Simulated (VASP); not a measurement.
# BAs(110), from face to face

A slab of BAs with (110) faces, 18 atoms in 9 layers, relaxed. Computed with PBE in VASP (a plane-wave cutoff of 360 eV and 7 × 5 × 1 k-points). The map gives the density of states of the atoms at each height, an atom.

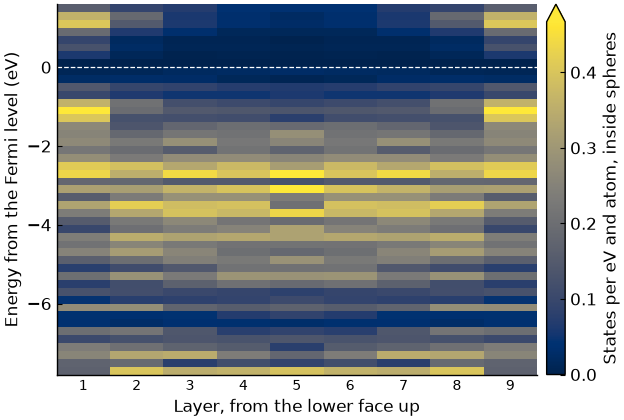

The slab's gap is 0.29 eV, that of the bulk crystal 1.22 eV in the same calculation: the faces bring states into the gap. PBE gaps are as a rule too small.

Run time: 1.9 min on 4 MPI ranks of AMD EPYC 9R14 (Zen 4), shared host (VASP, SCF and bands, PBE, BAs, 18 atoms, k-mesh 7×5×1, cutoff 360 eV).
